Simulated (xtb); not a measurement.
**Geometry relaxation of C2H6FNSi (part 1 of 3)**

System: C2H6FNSi, SMILES C=N[SiH](C)F.
Method: GFN0-xTB (xtb 6.7.1 later snapshot).

The geometry comes from this level: GFN2-xTB.

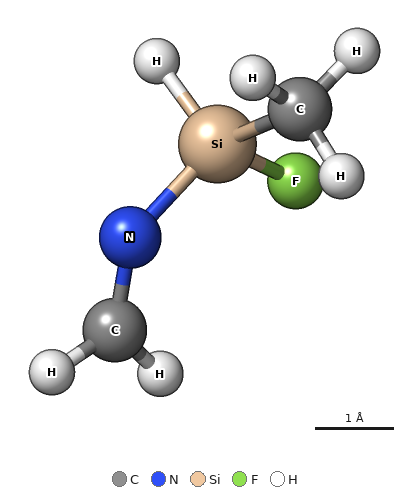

Figure 1. The input geometry (ball-and-stick view, seen at an oblique angle).

The input (mol.coord):
```
$coord
     -0.345498627365      3.989344129914      1.344502343149  c
     -0.579673488729      1.655078831731      1.592491102483  n
      1.093433330231     -0.935811274176      0.577972735217  si
     -0.991633783897     -2.803503192189     -1.634896556720  c
      3.663536448767     -0.244341587914     -0.958620268500  f
     -1.725735691531      5.235089385790      2.218595162094  h
      1.174918320725      4.915177650152      0.293625645244  h
      1.965315169611     -2.220806141660      2.837083625423  h
      0.008976199092     -4.448566475459     -2.343638339761  h
     -1.583420417085     -1.684199511311     -3.252502119400  h
     -2.680198562557     -3.457461814877     -0.674594431969  h
$end
```

Run as:
```bash
xtb mol.coord -o --gfn 0 > xtb.out
```

The program's output:
```
* xtb version 6.7.1
   ID    Z sym.   atoms
    1    6 c      1, 4
    2    7 n      2
    3   14 si     3
    4    9 f      5
    5    1 h      6-11

           -------------------------------------------------
          |                Calculation Setup                |
           -------------------------------------------------

          program call               : xtb mol.coord -o --gfn 0
          coordinate file            : mol.coord
          omp threads                :                     1

           -------------------------------------------------
          |                 G F N 0 - x T B                 |
           -------------------------------------------------

      * Hamiltonian:
        H0-scaling (s, p, d)           2.000000    2.486800    2.270000
        zeta-weighting                 1.000000
      * Dispersion:
        s8                             2.850000
        a1                             0.800000
        a2                             4.600000
        s9                             0.000000
      * Repulsion:
        kExp                           1.500000
        rExp                           1.000000
      * Coulomb:
        alpha                          0.000000
        third order                    atomic
        anisotropic                    false
      * Polar bond correction:
        rad-shift                      0.053700
        strength                      -0.012900
        en-exp                         3.484700
        en-scale                       0.509700

          ...................................................
          :                      SETUP                      :
          :.................................................:
          :  # basis functions                  38          :
          :  # atomic orbitals                  37          :
          :  # shells                           23          :
          :  # electrons                        30          :
          :  electronic temp.          300.0000000     K    :
          :  accuracy                    1.0000000          :
          :  -> integral cutoff          0.2500000E+02      :
          :  -> integral neglect         0.1000000E-07      :
          ...................................................
  Checking positiv definite overlap ...  done.

         #    Occupation            Energy/Eh            Energy/eV
      -------------------------------------------------------------
         1        2.0000           -0.8180712             -22.2609
       ...           ...                  ...                  ...
         9        2.0000           -0.5016276             -13.6500
        10        2.0000           -0.4937777             -13.4364
        11        2.0000           -0.4567231             -12.4281
        12        2.0000           -0.4499650             -12.2442
        13        2.0000           -0.4446041             -12.0983
        14        2.0000           -0.4378943             -11.9157
        15        2.0000           -0.4240369             -11.5386 (HOMO)
        16                         -0.2941245              -8.0035 (LUMO)
        17                         -0.2058435              -5.6013
        18                         -0.1929252              -5.2498
        19                         -0.1762298              -4.7955
        20                         -0.1484914              -4.0407
       ...                                ...                  ...
        37                          0.8905438              24.2329
      -------------------------------------------------------------
                  HL-Gap            0.1299124 Eh            3.5351 eV
             Fermi-level            0.0000000 Eh            0.0000 eV

 EHT (total)                   0 d,  0 h,  0 min,  0.002 sec
 EHT setup                      ...        0 min,  0.000 sec (  2.260%)
 Coordination number            ...        0 min,  0.000 sec (  0.996%)
 EEQ model density              ...        0 min,  0.000 sec (  1.502%)
 D4 Dispersion                  ...        0 min,  0.000 sec (  4.631%)
 Integral evaluation            ...        0 min,  0.001 sec ( 25.543%)
 Cholesky factorization         ...        0 min,  0.000 sec (  1.662%)
 Zeroth order Hamiltonian       ...        0 min,  0.000 sec ( 15.952%)
 Gradient calculation           ...        0 min,  0.001 sec ( 44.035%)

         :::::::::::::::::::::::::::::::::::::::::::::::::::::
         ::                     SUMMARY                     ::
         :::::::::::::::::::::::::::::::::::::::::::::::::::::
         :: total energy             -16.202661849368 Eh    ::
         :: gradient norm              0.027915484885 Eh/a0 ::
         :: HOMO-LUMO gap              3.535096091653 eV    ::
         ::.................................................::
         :: H0 energy                -16.239152808795 Eh    ::
         :: repulsion energy           0.204337583153 Eh    ::
         :: electrostat energy        -0.154834781958 Eh    ::
         :: -> Gsolv                   0.000000000000 Eh    ::
         ::    -> Gsasa                0.000000000000 Eh    ::
         ::    -> Gshift               0.000000000000 Eh    ::
         :: dispersion energy         -0.002675303063 Eh    ::
         :: short-range corr.         -0.010336538705 Eh    ::
         :: add. restraining           0.000000000000 Eh    ::
         :: total charge              -0.000000000000 e     ::
         :::::::::::::::::::::::::::::::::::::::::::::::::::::

      -----------------------------------------------------------
     |                   =====================                   |
     |                        A N C O P T                        |
     |                   =====================                   |
     |               Approximate Normal Coordinate               |
     |                Rational Function Optimizer                |
      -----------------------------------------------------------

          ...................................................
          :                      SETUP                      :
          :.................................................:
          :   optimization level            normal          :
          :   max. optcycles                   200          :
          :   ANC micro-cycles                  20          :
          :   degrees of freedom                27          :
          :.................................................:
          :   RF solver                   davidson          :
          :   write xtbopt.log                true          :
          :   linear?                        false          :
          :   energy convergence         0.5000000E-05 Eh   :
          :   grad. convergence          0.1000000E-02 Eh/α :
          :   maximum RF displ.          1.0000000          :
          :   Hlow (freq-cutoff)         0.1000000E-01      :
          :   Hmax (freq-cutoff)         5.0000000          :
          :   S6 in model hess.         20.0000000          :
          ...................................................

generating ANC from exact Hessian ...
Using Lindh-Hessian (1995)
 Shifting diagonal of input Hessian by    5.7980048481736978E-003
 Lowest  eigenvalues of input Hessian
    0.000000    0.000000    0.000000    0.000000    0.000000    0.000000
    0.010000    0.012309    0.013845    0.023271    0.025583    0.033606
    0.037780    0.044928    0.051232    0.061048    0.090121    0.127013
 Highest eigenvalues
    1.056723    1.097401    1.104570    1.341549    1.661882    2.197842

........................................................................
.............................. CYCLE    1 ..............................
........................................................................
     Diagonalization            ...        0 min,  0.000 sec
 * total energy  :   -16.2026618 Eh     change        0.0000000E+00 Eh
   gradient norm :     0.0279155 Eh/α   predicted     0.0000000E+00 (   0.00%)
   displ. norm   :     0.1277506 α      lambda       -0.1572043E-02
   maximum displ.:     0.0664292 α      in ANC's #9, #7, #4, ...

........................................................................
.............................. CYCLE    2 ..............................
........................................................................
     Diagonalization            ...        0 min,  0.000 sec
 * total energy  :   -16.2037039 Eh     change       -0.1042086E-02 Eh
   gradient norm :     0.0104256 Eh/α   predicted    -0.7988482E-03 ( -23.34%)
   displ. norm   :     0.0918885 α      lambda       -0.4241173E-03
   maximum displ.:     0.0531999 α      in ANC's #6, #9, #10, ...

........................................................................
.............................. CYCLE    3 ..............................
........................................................................
     Diagonalization            ...        0 min,  0.000 sec
 * total energy  :   -16.2039678 Eh     change       -0.2639139E-03 Eh
   gradient norm :     0.0057771 Eh/α   predicted    -0.2138498E-03 ( -18.97%)
   displ. norm   :     0.0721956 α      lambda       -0.1423172E-03
   maximum displ.:     0.0413415 α      in ANC's #6, #5, #1, ...

........................................................................
.............................. CYCLE    4 ..............................
........................................................................
     Diagonalization            ...        0 min,  0.000 sec
 * total energy  :   -16.2040580 Eh     change       -0.9017403E-04 Eh
   gradient norm :     0.0053208 Eh/α   predicted    -0.7153054E-04 ( -20.68%)
   displ. norm   :     0.1199052 α      lambda       -0.1825474E-03
   maximum displ.:     0.0950878 α      in ANC's #6, #11, #4, ...

........................................................................
.............................. CYCLE    5 ..............................
........................................................................
     Diagonalization            ...        0 min,  0.000 sec
 * total energy  :   -16.2041218 Eh     change       -0.6374396E-04 Eh
   gradient norm :     0.0063981 Eh/α   predicted    -0.9258508E-04 (  45.25%)
   displ. norm   :     0.0378056 α      lambda       -0.8790771E-04
   maximum displ.:     0.0249631 α      in ANC's #5, #7, #9, ...

........................................................................
.............................. CYCLE    6 ..............................
........................................................................
     Diagonalization            ...        0 min,  0.000 sec
 * total energy  :   -16.2041834 Eh     change       -0.6166568E-04 Eh
   gradient norm :     0.0042050 Eh/α   predicted    -0.4401637E-04 ( -28.62%)
   displ. norm   :     0.0627744 α      lambda       -0.6283693E-04
   maximum displ.:     0.0394100 α      in ANC's #5, #6, #7, ...

........................................................................
.............................. CYCLE    7 ..............................
........................................................................
     Diagonalization            ...        0 min,  0.000 sec
 * total energy  :   -16.2042288 Eh     change       -0.4539597E-04 Eh
   gradient norm :     0.0031875 Eh/α   predicted    -0.3154309E-04 ( -30.52%)
   displ. norm   :     0.0933769 α      lambda       -0.5410252E-04
   maximum displ.:     0.0634501 α      in ANC's #6, #5, #4, ...

........................................................................
.............................. CYCLE    8 ..............................
........................................................................
     Diagonalization            ...        0 min,  0.000 sec
 * total energy  :   -16.2042677 Eh     change       -0.3882795E-04 Eh
   gradient norm :     0.0027288 Eh/α   predicted    -0.2728868E-04 ( -29.72%)
   displ. norm   :     0.0938633 α      lambda       -0.3981444E-04
   maximum displ.:     0.0692428 α      in ANC's #6, #5, #4, ...

........................................................................
.............................. CYCLE    9 ..............................
........................................................................
     Diagonalization            ...        0 min,  0.000 sec
 * total energy  :   -16.2042947 Eh     change       -0.2705910E-04 Eh
   gradient norm :     0.0016589 Eh/α   predicted    -0.2008162E-04 ( -25.79%)
   displ. norm   :     0.0809962 α      lambda       -0.1863152E-04
   maximum displ.:     0.0615319 α      in ANC's #6, #5, #2, ...

........................................................................
.............................. CYCLE   10 ..............................
........................................................................
     Diagonalization            ...        0 min,  0.000 sec
 * total energy  :   -16.2043088 Eh     change       -0.1407038E-04 Eh
   gradient norm :     0.0008907 Eh/α   predicted    -0.9344045E-05 ( -33.59%)
   displ. norm   :     0.0207309 α      lambda       -0.4814199E-05
   maximum displ.:     0.0114108 α      in ANC's #3, #5, #9, ...

........................................................................
.............................. CYCLE   11 ..............................
........................................................................
     Diagonalization            ...        0 min,  0.000 sec
 * total energy  :   -16.2043138 Eh     change       -0.4999582E-05 Eh
   gradient norm :     0.0005389 Eh/α   predicted    -0.2408268E-05 ( -51.83%)
   displ. norm   :     0.0233382 α      lambda       -0.2910512E-05
   maximum displ.:     0.0182935 α      in ANC's #3, #2, #9, ...

   *** GEOMETRY OPTIMIZATION CONVERGED AFTER 11 ITERATIONS ***

------------------------------------------------------------------------
 total energy gain   :        -0.0016519 Eh       -1.0366 kcal/mol
 total RMSD          :         0.1775173 a0        0.0939 Å
 total power (kW/mol):        -0.3942871 (step) -196.3461 (real)
------------------------------------------------------------------------

 ANCopt (total)                0 d,  0 h,  0 min,  0.022 sec
 optimizer setup                ...        0 min,  0.000 sec (  0.217%)
 model hessian                  ...        0 min,  0.001 sec (  2.676%)
 ANC generation                 ...        0 min,  0.000 sec (  0.809%)
 coordinate transformation      ...        0 min,  0.000 sec (  0.204%)
 single point calculation       ...        0 min,  0.020 sec ( 89.735%)
 optimization log               ...        0 min,  0.000 sec (  2.255%)
 hessian update                 ...        0 min,  0.000 sec (  0.199%)
 rational function              ...        0 min,  0.001 sec (  2.612%)
```

The xtb run behind this (11 atoms in its input) took 0.05 s of wall time on one thread of Arm Neoverse V1. The host was shared with other jobs, which can slow a run.
